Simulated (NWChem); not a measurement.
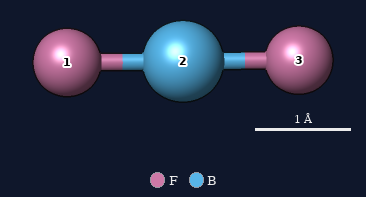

*The structure (ball-and-stick view, seen at a tilt; atoms are numbered from 1 in the order of the input).*

Bond lengths as drawn: B–F 1.23 Å.

Single-point calculation of BF₂ (charge +1)

The run: single-point calculation of BF₂, charge +1, multiplicity 3. Method and program: HF/3-21G, UHF (NWChem 7.3.0).

The run did not end well. The geometry is that of the parent species in another charge or spin state. The geometry comes from this level: PBE0-D4/def2-TZVP.

Input file:
```
start bf2
title "BF2"
memory 2200 mb
charge 1

geometry units angstroms noautosym nocenter noautoz
  F        0.329710       1.140520       0.307700
  B        0.000000       0.000000       0.000000
  F       -0.329720      -1.140520      -0.307700
end

basis spherical bse
  F library 3-21G
  B library 3-21G
end

scf
  triplet
  uhf
  thresh 1e-08
  maxiter 80
  noprint "final vectors analysis"
end

task scf energy
```

Machine: 1 thread of Intel Xeon (Sapphire Rapids), 16 GiB of memory available, shared host.

Command:
```bash
nwchem bf2.nw > bf2.out
```

The program's output:
```
Northwest Computational Chemistry Package (NWChem) 7.3.0
             --------------------------------------------------------

           Job information
           ---------------

    nwchem branch   = 7.3.0
    use scalapack   = T
    input           = bf2.nw
    prefix          = bf2.
    data base       = ./bf2.db
    status          = startup
    nproc           =        1

           Memory information
           ------------------

    heap     =     72089594 doubles =      550.0 Mbytes
    stack    =     72089599 doubles =      550.0 Mbytes
    global   =    144179200 doubles =     1100.0 Mbytes (distinct from heap & stack)
    total    =    288358393 doubles =     2200.0 Mbytes
    verify   = yes
    hardfail = no

           Directory information
           ---------------------

  0 permanent = .
  0 scratch   = .

                                NWChem Input Module
                                -------------------

                                        BF2
                                        ---

 Scaling coordinates for geometry "geometry" by  1.889725989
 (inverse scale =  0.529177249)

                             Geometry "geometry" -> ""
                             -------------------------

 Output coordinates in angstroms (scale by  1.889725989 to convert to a.u.)

  No.       Tag          Charge          X              Y              Z
 ---- ---------------- ---------- -------------- -------------- --------------
    1 F                    9.0000     0.32971000     1.14052000     0.30770000
    2 B                    5.0000     0.00000000     0.00000000     0.00000000
    3 F                    9.0000    -0.32972000    -1.14052000    -0.30770000

      Atomic Mass
      -----------

      F                 18.998400
      B                 11.009310

 Effective nuclear repulsion energy (a.u.)      56.3069733656

            Nuclear Dipole moment (a.u.)
            ----------------------------
        X                 Y               Z
 ---------------- ---------------- ----------------
    -0.0001700753     0.0000000000     0.0000000000

            XYZ format geometry
            -------------------
     3
 geometry
 F                     0.32971000     1.14052000     0.30770000
 B                     0.00000000     0.00000000     0.00000000
 F                    -0.32972000    -1.14052000    -0.30770000

 ==============================================================================
                                internuclear distances
 ------------------------------------------------------------------------------
       center one      |      center two      | atomic units |  angstroms
 ------------------------------------------------------------------------------
    2 B                |   1 F                |     2.31765  |     1.22645
    3 F                |   2 B                |     2.31766  |     1.22645
 ------------------------------------------------------------------------------
                         number of included internuclear distances:          2
 ==============================================================================

 ==============================================================================
                                 internuclear angles
 ------------------------------------------------------------------------------
        center 1       |       center 2       |       center 3       |  degrees
 ------------------------------------------------------------------------------
    1 F                |   2 B                |   3 F                |   180.00
 ------------------------------------------------------------------------------
                            number of included internuclear angles:          1
 ==============================================================================

                      Basis "ao basis" -> "" (spherical)
                      -----
  [basis functions not shown]

 Summary of "ao basis" -> "" (spherical)
 ------------------------------------------------------------------------------
       Tag                 Description            Shells   Functions and Types
 ---------------- ------------------------------  ------  ---------------------
 F                           3-21G                   5        9   3s2p
 B                           3-21G                   5        9   3s2p

                                 NWChem SCF Module
                                 -----------------

                                        BF2

  ao basis        = "ao basis"
  functions       =    27
  atoms           =     3
  alpha electrons =    12
  beta  electrons =    10
  charge          =   1.00
  wavefunction    = UHF
  input vectors   = atomic
  output vectors  = ./bf2.movecs
  use symmetry    = F
  symmetry adapt  = F

 Summary of "ao basis" -> "ao basis" (spherical)
 ------------------------------------------------------------------------------
       Tag                 Description            Shells   Functions and Types
 ---------------- ------------------------------  ------  ---------------------
 F                           3-21G                   5        9   3s2p
 B                           3-21G                   5        9   3s2p

 Forming initial guess at       0.0s

      Superposition of Atomic Density Guess
      -------------------------------------

 Sum of atomic energies:        -222.11091919

 Renormalizing density from      23.00 to     22

      Non-variational initial energy
      ------------------------------

 Total energy =    -216.612855
 1-e energy   =    -402.311187
 2-e energy   =     129.391359
 HOMO         =      -1.162398
 LUMO         =      -0.372276

 Starting SCF solution at       0.0s

 ----------------------------------------------
         Quadratically convergent UHF

 Convergence threshold     :          1.000E-08
 Maximum no. of iterations :           80
 Integral*density screening:          1.000E-10
 ----------------------------------------------

              iter       energy          gnorm     gmax       time
             ----- ------------------- --------- --------- --------
                 1     -221.5257861385  1.06D+00  3.36D-01      0.0
                 2     -221.6271728841  2.28D-01  9.22D-02      0.1
                 3     -221.6397322995  1.03D-02  5.85D-03      0.1
                 4     -221.6397548451  1.09D-04  2.70D-05      0.1
  ga_iter_lsolve: convergence stagnant ... aborting solve

 Disabled NR: increased maxiter to  90

                 5     -221.6397548500  1.48D-04  6.71D-05      0.2
                 6     -221.6399948855  1.39D-01  2.92D-02      0.3
                 7     -221.6399797088  1.56D-01  3.41D-02      0.5
                 8     -221.6414122533  2.18D-01  7.25D-02      0.5
                 9     -221.6442388475  2.28D-01  1.08D-01      0.6
                10     -221.6586994831  1.58D-01  5.04D-02      0.6
                11     -221.6620637605  7.45D-02  2.44D-02      0.6
                12     -221.6633382020  4.17D-02  1.05D-02      0.6
                13     -221.6638954504  5.01D-02  1.75D-02      0.6
                14     -221.6653184552  6.98D-02  2.01D-02      0.7
                15     -221.6677933678  8.44D-02  2.54D-02      0.7
                16     -221.6701157822  5.89D-02  1.74D-02      0.7
                17     -221.6705251577  2.27D-02  5.55D-03      0.7
                18     -221.6706895981  2.29D-02  5.31D-03      0.7
                19     -221.6707773756  1.74D-02  4.72D-03      0.7
                20     -221.6708626347  1.32D-02  4.06D-03      0.8
                21     -221.6709020719  8.54D-03  2.61D-03      0.8
                22     -221.6709219470  5.41D-03  1.39D-03      0.8
                23     -221.6709330675  6.25D-03  1.74D-03      0.8
                24     -221.6709398901  4.68D-03  1.27D-03      0.8
                25     -221.6709445936  3.53D-03  1.01D-03      0.8
                26     -221.6709470131  2.79D-03  5.75D-04      0.9
                27     -221.6709483398  1.18D-03  2.98D-04      0.9
                28     -221.6709486158  4.53D-04  1.38D-04      0.9
                29     -221.6709486662  3.95D-04  9.51D-05      0.9
                30     -221.6709487044  4.48D-04  1.17D-04      0.9
                31     -221.6709487589  4.30D-04  1.39D-04      1.0
                32     -221.6709487808  2.40D-04  6.12D-05      1.0
                33     -221.6709487910  1.74D-04  6.15D-05      1.0
                34     -221.6709487991  1.70D-04  5.92D-05      1.0
                35     -221.6709488044  9.40D-05  2.35D-05      1.0
                36     -221.6709488060  6.23D-05  1.87D-05      1.1
                37     -221.6709488065  3.50D-05  8.81D-06      1.1
                38     -221.6709488068  1.95D-05  5.17D-06      1.1
                39     -221.6709488069  1.90D-05  4.44D-06      1.1
                40     -221.6709488069  1.28D-05  2.39D-06      1.1
                41     -221.6709488070  1.79D-05  4.41D-06      1.1
                42     -221.6709488071  1.30D-05  2.52D-06      1.2
                43     -221.6709488071  5.72D-06  1.14D-06      1.2
                44     -221.6709488071  3.93D-06  9.72D-07      1.2
                45     -221.6709488071  2.63D-06  5.61D-07      1.2
                46     -221.6709488071  3.21D-06  7.38D-07      1.2
                47     -221.6709488071  2.24D-06  4.70D-07      1.3
                48     -221.6709488071  1.83D-06  3.77D-07      1.3
                49     -221.6709488071  2.66D-06  5.58D-07      1.3
                50     -221.6709488071  4.68D-06  1.10D-06      1.4
                51     -221.6709488071  5.31D-06  9.96D-07      1.4
                52     -221.6709488071  4.50D-06  1.02D-06      1.4
                53     -221.6709488071  4.37D-06  8.43D-07      1.4
                54     -221.6709488071  4.18D-06  8.51D-07      1.5
                55     -221.6709488072  9.53D-06  2.19D-06      1.5
                56     -221.6709488072  1.49D-05  3.28D-06      1.5
                57     -221.6709488073  3.15D-05  7.92D-06      1.5
                58     -221.6709488079  6.50D-05  1.25D-05      1.6
                59     -221.6709488092  9.20D-05  2.37D-05      1.6
                60     -221.6709488108  7.30D-05  1.55D-05      1.6
                61     -221.6709488122  8.06D-05  1.73D-05      1.6
                62     -221.6709488144  1.25D-04  3.01D-05      1.6
                63     -221.6709488196  1.45D-04  4.92D-05      1.7
                64     -221.6709488259  1.99D-04  5.71D-05      1.7
                65     -221.6709488319  1.62D-04  4.59D-05      1.7
                66     -221.6709488392  1.94D-04  5.23D-05      1.7
                67     -221.6709488461  1.43D-04  3.74D-05      1.7
                68     -221.6709488497  1.28D-04  3.03D-05      1.7
                69     -221.6709488525  1.04D-04  2.64D-05      1.8
                70     -221.6709488553  1.41D-04  3.78D-05      1.8
                71     -221.6709488597  1.28D-04  3.30D-05      1.8
                72     -221.6709488630  1.22D-04  2.87D-05      1.8
                73     -221.6709488663  1.08D-04  2.96D-05      1.8
                74     -221.6709488696  1.31D-04  3.31D-05      1.9
                75     -221.6709488727  9.48D-05  3.10D-05      1.9
                76     -221.6709488746  7.84D-05  2.37D-05      1.9
                77     -221.6709488768  1.02D-04  1.91D-05      1.9
                78     -221.6709488788  1.11D-04  3.25D-05      1.9
                79     -221.6709488814  1.23D-04  2.76D-05      2.0
                80     -221.6709488836  1.05D-04  3.83D-05      2.0
                81     -221.6709488849  7.27D-05  2.27D-05      2.0
                82     -221.6709488856  7.64D-05  2.31D-05      2.0
                83     -221.6709488864  6.71D-05  2.81D-05      2.0
                84     -221.6709488876  7.32D-05  1.68D-05      2.0
                85     -221.6709488890  9.08D-05  2.47D-05      2.1
                86     -221.6709488901  5.78D-05  1.22D-05      2.1
                87     -221.6709488907  4.28D-05  9.97D-06      2.1
                88     -221.6709488910  4.32D-05  1.04D-05      2.1
                89     -221.6709488915  4.24D-05  8.90D-06      2.1
                90     -221.6709488918  3.13D-05  1.14D-05      2.2

      Calculation failed to converge
      ------------------------------

       Final UHF  results
       ------------------

         Total SCF energy =   -221.670948891826
      One electron energy =   -411.271765012103
      Two electron energy =    133.293842754697
 Nuclear repulsion energy =     56.306973365580

                       Sz =      1.0000
                 Sz(Sz+1) =      2.0000
                      S^2 =      2.0042

        Time for solution =      2.1s

          Final alpha eigenvalues
          -----------------------

              1
    1  -26.8952
    2  -26.5351
    3   -8.0707
    4   -2.3172
    5   -1.9738
    6   -1.4325
    7   -1.3912
    8   -1.3147
    9   -1.0955
   10   -1.0326
   11   -0.9879
   12   -0.5573
   13   -0.2006
   14   -0.1514
   15    0.1515
   16    0.2358
   17    0.2810
   18    0.5706
   19    0.7959
   20    1.5896
   21    1.6691
   22    1.8625

          Final beta eigenvalues
          ----------------------

              1
    1  -26.8428
    2  -26.5259
    3   -8.0519
    4   -2.1225
    5   -1.9490
    6   -1.3231
    7   -1.2536
    8   -1.0727
    9   -0.9846
   10   -0.9543
   11   -0.4982
   12   -0.1570
   13   -0.1098
   14   -0.0122
   15    0.1719
   16    0.2993
   17    0.3142
   18    0.6390
   19    0.8311
   20    1.6986
   21    1.8030
   22    1.8972

 center of mass
 --------------
 x =  -0.00000733 y =   0.00000000 z =   0.00000000

 moments of inertia (a.u.)
 ------------------
         189.349295100674         -51.025386752012         -13.766099238588
         -51.025386752012          27.597961547179         -47.618432596619
         -13.766099238588         -47.618432596619         191.253377171860

  Mulliken analysis of the total density
  --------------------------------------

    Atom       Charge   Shell Charges
 -----------   ------   -------------------------------------------------------
    1 F    9     9.16   1.99  0.46  2.46  1.51  2.74
    2 B    5     4.20   1.99  0.35  1.24  0.26  0.37
    3 F    9     8.64   1.99  0.49  2.40  1.51  2.25

  Mulliken analysis of the alpha density
  --------------------------------------

    Atom       Charge   Shell Charges
 -----------   ------   -------------------------------------------------------
    1 F    9     4.62   0.99  0.23  1.27  0.75  1.37
    2 B    5     2.56   0.99  0.20  0.83  0.24  0.29
    3 F    9     4.82   0.99  0.26  1.49  0.75  1.33

   Mulliken analysis of the beta density
   -------------------------------------

    Atom       Charge   Shell Charges
 -----------   ------   -------------------------------------------------------
    1 F    9     4.54   0.99  0.23  1.19  0.76  1.38
    2 B    5     1.64   0.99  0.15  0.40  0.01  0.08
    3 F    9     3.82   0.99  0.24  0.91  0.76  0.92

   Mulliken analysis of the spin density
   -------------------------------------

    Atom       Charge   Shell Charges
 -----------   ------   -------------------------------------------------------
    1 F    9     0.08   0.00  0.01  0.08 -0.00 -0.01
    2 B    5     0.92   0.00  0.05  0.43  0.23  0.21
    3 F    9     1.00   0.00  0.02  0.57 -0.01  0.41

       Multipole analysis of the density wrt the origin
       ------------------------------------------------

     L   x y z        total         alpha         beta         nuclear
     -   - - -        -----         -----         ----         -------
     0   0 0 0      1.000000    -12.000000    -10.000000     23.000000

     1   1 0 0     -1.136058     -0.742917     -0.392971     -0.000170
     1   0 1 0     -1.149849      0.543639     -1.693488      0.000000
     1   0 0 1     -0.097564      0.384861     -0.482426      0.000000

     2   2 0 0     -9.362056     -9.778417     -6.571554      6.987915
     2   1 1 0      0.442815    -12.349768    -11.379372     24.171956
     2   1 0 1      0.258243     -3.067117     -3.195972      6.521333
     2   0 2 0     -8.394613    -49.180655    -42.827378     83.613420
     2   0 1 1      0.080532    -11.959307    -10.518160     22.557999
     2   0 0 2     -9.005960     -8.537543     -6.554321      6.085905

 ------------------------------------------------------------------------
 scf energy failed                                                                                  0
 ------------------------------------------------------------------------
 ------------------------------------------------------------------------
  current input line :
    25: task scf energy
 ------------------------------------------------------------------------
 ------------------------------------------------------------------------
 This type of error is most commonly associated with calculations not reaching convergence criteria
 ------------------------------------------------------------------------

0:scf energy failed:Received an Error in Communication
  Errorcode: -1
```

Outcome:

| quantity | value |
| --- | --- |
| outcome | not converged |
| basis functions | 27 |
| wall time | 2.7 s |
| peak memory | 0.098 GiB |

The run did not converge. Its last values are not results. Notes on the run: scf energy failed.
